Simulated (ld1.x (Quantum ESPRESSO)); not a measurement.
# Pseudopotential generation for Eu: PAW, PBEsol, part 2 of 2

Task: generate the file, and judge it by its errors in other configurations, its logarithmic derivatives, its ghosts and its cutoff.

ld1.x (Quantum ESPRESSO) 7.5; PBEsol, scalar-relativistic. The steps go on from the part before.

### 3 Testing the new file in other configurations

File Eu.test.in:

```
 &input
   title='Eu', zed=63., rel=1, dft='PBESOL', iswitch=2,
   config='[Xe] 4f7 5d0 6s1.75 6p0.25'
 /
 &test
   file_pseudo='Eu.UPF', nconf=8,
   configts(1)='4f7 5s2 5p6 5d0 6s1.75 6p0.25',
   configts(2)='4f7 5s2 5p6 5d0 6s2 6p0',
   configts(3)='4f7 5s2 5p6 5d0 6s1 6p0',
   configts(4)='4f7 5s2 5p6 5d0 6s0 6p0',
   configts(5)='4f7 5s2 5p6 5d0 6s0 6p2',
   configts(6)='4f7 5s2 5p6 5d1 6s0 6p0',
   configts(7)='4f8 5s2 5p6 5d0 6s0 6p0',
   configts(8)='4f7 5s2 5p6 5d1 6s1 6p0'
 /
```

On the command line:

```bash
$ ld1.x < Eu.test.in > Eu.test.out
```

Eu.test.out, the pseudopotential blocks, each with the warnings that came before it:

```text
     ---------------------- Testing the pseudopotential ----------------------

     Eu
     scalar relativistic calculation

     atomic number is 63.00   valence charge is 17.00
     dft =SLA  PW   PSX  PSC   lsd =0 sic =0 latt =0  beta=0.20 tr2=1.0E-14
     mesh =1261 r(mesh) = 100.16965 xmin = -7.00 dx = 0.01250

     n l     nl             e AE (Ry)        e PS (Ry)    De AE-PS (Ry)
     4 3     4F   1( 7.00)       -0.22769       -0.22774        0.00005
     1 0     5S   1( 2.00)       -3.31127       -3.31131        0.00004
     2 1     5P   1( 6.00)       -1.77448       -1.77451        0.00003
     3 2     5D   1( 0.00)       -0.13464       -0.13466        0.00002
     2 0     6S   1( 1.75)       -0.28202       -0.28204        0.00002
     3 1     6P   1( 0.25)       -0.09898       -0.09899        0.00001

     eps = 2.1E-15  iter = 10

     Etot =  -21680.564897 Ry,  -10840.282449 Ha, -294979.112724 eV
     Etotps =  -634.411754 Ry,    -317.205877 Ha,   -8631.611640 eV

     Ekin =     370.200416 Ry,     185.100208 Ha,    5036.833253 eV
     Encl =    -705.099371 Ry,    -352.549685 Ha,   -9593.365663 eV
     Ehrt =     176.909547 Ry,      88.454773 Ha,    2406.977004 eV
     Ecxc =    -476.422346 Ry,    -238.211173 Ha,   -6482.056234 eV
     (Ecc =     -97.967913 Ry,     -48.983956 Ha,   -1332.921355 eV)

     ---------------------- End of pseudopotential test ----------------------

     ---------------------- Testing the pseudopotential ----------------------

     Eu
     scalar relativistic calculation

     atomic number is 63.00   valence charge is 17.00
     dft =SLA  PW   PSX  PSC   lsd =0 sic =0 latt =0  beta=0.20 tr2=1.0E-14
     mesh =1261 r(mesh) = 100.16965 xmin = -7.00 dx = 0.01250

     n l     nl             e AE (Ry)        e PS (Ry)    De AE-PS (Ry)
     4 3     4F   1( 7.00)       -0.20258       -0.20328        0.00071
     1 0     5S   1( 2.00)       -3.28520       -3.28529        0.00009
     2 1     5P   1( 6.00)       -1.74866       -1.74930        0.00064
     3 2     5D   1( 0.00)       -0.11575       -0.11573       -0.00002
     2 0     6S   1( 2.00)       -0.26760       -0.26763        0.00003
     3 1     6P   1( 0.00)       -0.08668       -0.08663       -0.00005

     eps = 6.9E-15  iter = 14

     Etot =  -21680.610364 Ry,  -10840.305182 Ha, -294979.731335 eV
     Etotps =  -634.457251 Ry,    -317.228626 Ha,   -8632.230663 eV
     dEtot_ae =      -0.045467 Ry
     dEtot_ps =      -0.045497 Ry,   Delta E=       0.000030 Ry

     Ekin =     370.280467 Ry,     185.140234 Ha,    5037.922405 eV
     Encl =    -705.618493 Ry,    -352.809247 Ha,   -9600.428678 eV
     Ehrt =     177.320664 Ry,      88.660332 Ha,    2412.570540 eV
     Ecxc =    -476.439890 Ry,    -238.219945 Ha,   -6482.294931 eV
     (Ecc =     -97.967913 Ry,     -48.983956 Ha,   -1332.921355 eV)

     ---------------------- End of pseudopotential test ----------------------

     ---------------------- Testing the pseudopotential ----------------------

     Eu
     scalar relativistic calculation

     atomic number is 63.00   valence charge is 17.00
     dft =SLA  PW   PSX  PSC   lsd =0 sic =0 latt =0  beta=0.20 tr2=1.0E-14
     mesh =1261 r(mesh) = 100.16965 xmin = -7.00 dx = 0.01250

     n l     nl             e AE (Ry)        e PS (Ry)    De AE-PS (Ry)
     4 3     4F   1( 7.00)       -0.65801       -0.65752       -0.00048
     1 0     5S   1( 2.00)       -3.74567       -3.74557       -0.00010
     2 1     5P   1( 6.00)       -2.20792       -2.20797        0.00005
     3 2     5D   1( 0.00)       -0.52492       -0.52583        0.00091
     2 0     6S   1( 1.00)       -0.62627       -0.62626       -0.00001
     3 1     6P   1( 0.00)       -0.38991       -0.38986       -0.00004

     eps = 2.3E-15  iter = 12

     Etot =  -21680.166761 Ry,  -10840.083381 Ha, -294973.695806 eV
     Etotps =  -634.013472 Ry,    -317.006736 Ha,   -8626.192733 eV
     dEtot_ae =       0.398136 Ry
     dEtot_ps =       0.398282 Ry,   Delta E=      -0.000146 Ry

     Ekin =     369.967786 Ry,     184.983893 Ha,    5033.668168 eV
     Encl =    -697.648414 Ry,    -348.824207 Ha,   -9491.990226 eV
     Ehrt =     169.839129 Ry,      84.919565 Ha,    2310.779074 eV
     Ecxc =    -476.171974 Ry,    -238.085987 Ha,   -6478.649748 eV
     (Ecc =     -97.967913 Ry,     -48.983956 Ha,   -1332.921355 eV)

     ---------------------- End of pseudopotential test ----------------------

     ---------------------- Testing the pseudopotential ----------------------

     Eu
     scalar relativistic calculation

     atomic number is 63.00   valence charge is 17.00
     dft =SLA  PW   PSX  PSC   lsd =0 sic =0 latt =0  beta=0.20 tr2=1.0E-14
     mesh =1261 r(mesh) = 100.16965 xmin = -7.00 dx = 0.01250

     n l     nl             e AE (Ry)        e PS (Ry)    De AE-PS (Ry)
     4 3     4F   1( 7.00)       -1.18888       -1.18750       -0.00139
     1 0     5S   1( 2.00)       -4.28282       -4.28295        0.00014
     2 1     5P   1( 6.00)       -2.74066       -2.74060       -0.00006
     3 2     5D   1( 0.00)       -0.99657       -1.00135        0.00478
     2 0     6S   1( 0.00)       -1.01370       -1.01399        0.00029
     3 1     6P   1( 0.00)       -0.71589       -0.71626        0.00037

     eps = 7.2E-15  iter = 15

     Etot =  -21679.348672 Ry,  -10839.674336 Ha, -294962.565144 eV
     Etotps =  -633.195037 Ry,    -316.597518 Ha,   -8615.057354 eV
     dEtot_ae =       1.216225 Ry
     dEtot_ps =       1.216718 Ry,   Delta E=      -0.000493 Ry

     Ekin =     369.319028 Ry,     184.659514 Ha,    5024.841363 eV
     Encl =    -688.183347 Ry,    -344.091673 Ha,   -9363.211425 eV
     Ehrt =     161.574707 Ry,      80.787353 Ha,    2198.335878 eV
     Ecxc =    -475.905425 Ry,    -237.952713 Ha,   -6475.023170 eV
     (Ecc =     -97.967913 Ry,     -48.983956 Ha,   -1332.921355 eV)

     ---------------------- End of pseudopotential test ----------------------

     ---------------------- Testing the pseudopotential ----------------------

     Eu
     scalar relativistic calculation

     atomic number is 63.00   valence charge is 17.00
     dft =SLA  PW   PSX  PSC   lsd =0 sic =0 latt =0  beta=0.20 tr2=1.0E-14
     mesh =1261 r(mesh) = 100.16965 xmin = -7.00 dx = 0.01250

     n l     nl             e AE (Ry)        e PS (Ry)    De AE-PS (Ry)
     4 3     4F   1( 7.00)       -0.38887       -0.38227       -0.00660  !
     1 0     5S   1( 2.00)       -3.47892       -3.47711       -0.00182
     2 1     5P   1( 6.00)       -1.93956       -1.93341       -0.00615  !
     3 2     5D   1( 0.00)       -0.25236       -0.25232       -0.00003
     2 0     6S   1( 0.00)       -0.36426       -0.36360       -0.00066
     3 1     6P   1( 2.00)       -0.16593       -0.16601        0.00008

     eps = 8.2E-15  iter = 17

     Etot =  -21680.231466 Ry,  -10840.115733 Ha, -294974.576159 eV
     Etotps =  -634.078801 Ry,    -317.039400 Ha,   -8627.081579 eV
     dEtot_ae =       0.333431 Ry
     dEtot_ps =       0.332953 Ry,   Delta E=       0.000478 Ry

     Ekin =     369.601933 Ry,     184.800966 Ha,    5028.690476 eV
     Encl =    -701.687036 Ry,    -350.843518 Ha,   -9546.938484 eV
     Ehrt =     174.353229 Ry,      87.176614 Ha,    2372.196524 eV
     Ecxc =    -476.346926 Ry,    -238.173463 Ha,   -6481.030096 eV
     (Ecc =     -97.967913 Ry,     -48.983956 Ha,   -1332.921355 eV)

     ---------------------- End of pseudopotential test ----------------------

     ---------------------- Testing the pseudopotential ----------------------

     Eu
     scalar relativistic calculation

     atomic number is 63.00   valence charge is 17.00
     dft =SLA  PW   PSX  PSC   lsd =0 sic =0 latt =0  beta=0.20 tr2=1.0E-14
     mesh =1261 r(mesh) = 100.16965 xmin = -7.00 dx = 0.01250

     n l     nl             e AE (Ry)        e PS (Ry)    De AE-PS (Ry)
     4 3     4F   1( 7.00)       -0.52805       -0.52294       -0.00511  !
     1 0     5S   1( 2.00)       -3.60844       -3.60525       -0.00318
     2 1     5P   1( 6.00)       -2.07902       -2.07471       -0.00431
     3 2     5D   1( 1.00)       -0.43589       -0.43470       -0.00120
     2 0     6S   1( 0.00)       -0.56071       -0.55970       -0.00101
     3 1     6P   1( 0.00)       -0.34090       -0.34054       -0.00036

     eps = 4.4E-15  iter = 16

     Etot =  -21680.053301 Ry,  -10840.026651 Ha, -294972.152106 eV
     Etotps =  -633.900132 Ry,    -316.950066 Ha,   -8624.650661 eV
     dEtot_ae =       0.511596 Ry
     dEtot_ps =       0.511623 Ry,   Delta E=      -0.000026 Ry

     Ekin =     369.286053 Ry,     184.643026 Ha,    5024.392706 eV
     Encl =    -698.845446 Ry,    -349.422723 Ha,   -9508.276679 eV
     Ehrt =     172.011386 Ry,      86.005693 Ha,    2340.334129 eV
     Ecxc =    -476.352124 Ry,    -238.176062 Ha,   -6481.100817 eV
     (Ecc =     -97.967913 Ry,     -48.983956 Ha,   -1332.921355 eV)

     ---------------------- End of pseudopotential test ----------------------

     Warning: n=1, l=0 expected 0 nodes, found 1
     Warning: n=4, l=3 expected 0 nodes, found 1
     ---------------------- Testing the pseudopotential ----------------------

     Eu
     scalar relativistic calculation

     atomic number is 63.00   valence charge is 17.00
     dft =SLA  PW   PSX  PSC   lsd =0 sic =0 latt =0  beta=0.20 tr2=1.0E-14
     mesh =1261 r(mesh) = 100.16965 xmin = -7.00 dx = 0.01250

     n l     nl             e AE (Ry)        e PS (Ry)    De AE-PS (Ry)
     4 3     4F   1( 8.00)       -0.24853       -0.24864        0.00011
     1 0     5S   1( 2.00)       -3.41412       -3.41886        0.00474
     2 1     5P   1( 6.00)       -1.92042       -1.93049        0.01007  !
     3 2     5D   1( 0.00)       -0.36548       -0.36497       -0.00051
     2 0     6S   1( 0.00)       -0.51849       -0.52096        0.00248
     3 1     6P   1( 0.00)       -0.31457       -0.31561        0.00104

     eps = 9.0E-15  iter = 40

     Etot =  -21680.032745 Ry,  -10840.016373 Ha, -294971.872427 eV
     Etotps =  -633.875699 Ry,    -316.937849 Ha,   -8624.318237 eV
     dEtot_ae =       0.532152 Ry
     dEtot_ps =       0.536055 Ry,   Delta E=      -0.003903 Ry

     Ekin =     373.110196 Ry,     186.555098 Ha,    5076.422822 eV
     Encl =    -705.494005 Ry,    -352.747003 Ha,   -9598.734939 eV
     Ehrt =     175.375910 Ry,      87.687955 Ha,    2386.110807 eV
     Ecxc =    -476.867799 Ry,    -238.433899 Ha,   -6488.116928 eV
     (Ecc =     -97.967913 Ry,     -48.983956 Ha,   -1332.921355 eV)

     ---------------------- End of pseudopotential test ----------------------

     ---------------------- Testing the pseudopotential ----------------------

     Eu
     scalar relativistic calculation

     atomic number is 63.00   valence charge is 17.00
     dft =SLA  PW   PSX  PSC   lsd =0 sic =0 latt =0  beta=0.20 tr2=1.0E-14
     mesh =1261 r(mesh) = 100.16965 xmin = -7.00 dx = 0.01250

     n l     nl             e AE (Ry)        e PS (Ry)    De AE-PS (Ry)
     4 3     4F   1( 7.00)       -0.13206       -0.13349        0.00143
     1 0     5S   1( 2.00)       -3.20803       -3.21164        0.00360
     2 1     5P   1( 6.00)       -1.67679       -1.67761        0.00082
     3 2     5D   1( 1.00)       -0.07840       -0.08120        0.00280
     2 0     6S   1( 1.00)       -0.24324       -0.24440        0.00116
     3 1     6P   1( 0.00)       -0.07754       -0.07804        0.00050

     eps = 1.4E-15  iter = 22

     Etot =  -21680.451232 Ry,  -10840.225616 Ha, -294977.566225 eV
     Etotps =  -634.298719 Ry,    -317.149359 Ha,   -8630.073716 eV
     dEtot_ae =       0.113666 Ry
     dEtot_ps =       0.113035 Ry,   Delta E=       0.000630 Ry

     Ekin =     369.433801 Ry,     184.716901 Ha,    5026.402932 eV
     Encl =    -705.682016 Ry,    -352.841008 Ha,   -9601.292957 eV
     Ehrt =     178.473379 Ry,      89.236690 Ha,    2428.254026 eV
     Ecxc =    -476.523883 Ry,    -238.261941 Ha,   -6483.437717 eV
     (Ecc =     -97.967913 Ry,     -48.983956 Ha,   -1332.921355 eV)

     ---------------------- End of pseudopotential test ----------------------
```

Energies count from the reference configuration 4f7 5s2 5p6 5d0 6s1.75 6p0.25; the error is all-electron less pseudo. A star marks tests that logged a warning.

```csv
valence configuration,charge,ΔE all-electron (eV),error AE − PS (meV)
4f7 5s2 5p6 5d0 6s2 6p0,0,-0.619,+0.4
4f7 5s2 5p6 5d0 6s1 6p0,+1,5.417,-2.0
4f7 5s2 5p6 5d0 6s0 6p0,+2,16.548,-6.7
4f7 5s2 5p6 5d0 6s0 6p2,0,4.537,+6.5
4f7 5s2 5p6 5d1 6s0 6p0,+1,6.961,-0.4
4f8 5s2 5p6 5d0 6s0 6p0 *,+1,7.240,-53
4f7 5s2 5p6 5d1 6s1 6p0,0,1.547,+8.6
```

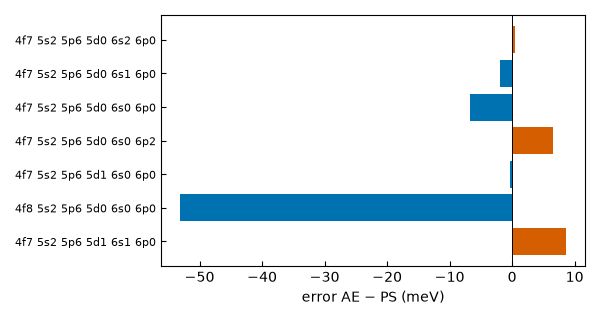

Error of the potential in each test configuration.

### 4 Does it scatter like the atom?

Taken from the files of the generation run. The phase is arctan(r·u′/u) with u = r·R, unwrapped, with energies in Ry. A pole is an energy at which the radial function vanishes at the test radius. The pseudo phase is shifted by a multiple of π to meet the all-electron one at the reference energy. Levels narrower than the energy grid can be missing from the poles. Left out: d, where the overlap operator is not positive , so their phases aren't trusted. The last column is the largest difference on the grid between −1 and +1 Ry.

```tsv
channel	radius (bohr)	reference (Ry)	poles AE	poles PS	window around the reference with phases within 0.05 rad (Ry)	largest difference near zero (rad)
s	4.37	-0.28	-3.31, 0.29, 3.33	-3.31, 0.28, 2.87	below 1.2	0.012
p	4.37	-0.10	-1.76, 0.90, 4.16	-1.76, 0.89, 3.32	below 1.8	0.003
f	4.37	-0.23	-0.23, 1.56, 4.08	-0.23, 1.56, 4.14	below 2.5	0.000
```

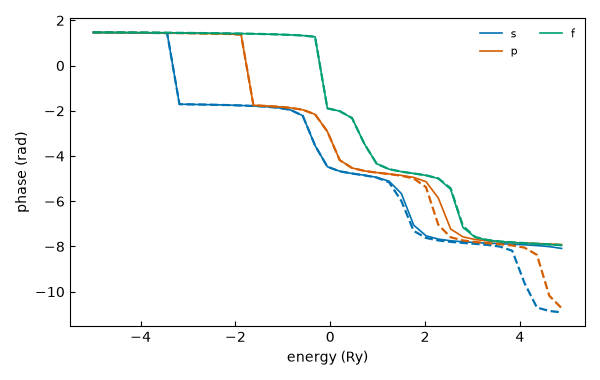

All-electron (solid) and pseudo (dashed) phases against energy.

### 5 Cutoff and ghost test in a Bessel basis

A separate test, outside the generator: the pseudo-atom's Hamiltonian at the reference potential is diagonalised in spherical Bessel functions j_l(qr) that vanish at 20 bohr, with q² up to the cutoff.

No cutoffs are read. The overlap operator is not positive in d (lowest eigenvalue -0.941), so the test is not defined there. The ghost test is not conclusive.

### 6 Results

The summary covers parts 1 to 2.

| quantity | value |
| --- | --- |
| cutoffs | not determined |
| bound ghosts | not determined |
| largest test error (AE − PS) | -53 meV, for 4f8 5s2 5p6 5d0 6s0 6p0 (this test logged a warning) |
| largest phase difference near zero energy, channels read | 0.012 rad |
| lowest eigenvalue of the overlap (Bessel basis) | -0.941 (d) |
| density cutoff estimated by the generator | 955 Ry |

In words: The overlap operator is not positive definite in d, so a plane-wave run would break down once the basis is large enough. The worst unpolarised test, 4f8 5s2 5p6 5d0 6s0 6p0, is off by 53 meV on 7.2 eV; by total energies transferability rates as fair. No cutoffs are read. Ghosts could not be judged. Near zero energy the phases of the channels with partial waves that could be evaluated agree within 0.012 rad. These are tests on the free atom; a crystal test is still owed.

Run time: the calculation behind this needed 4.2 s of wall time on one thread of Arm Neoverse N1. The machine was shared, so the time is rough.
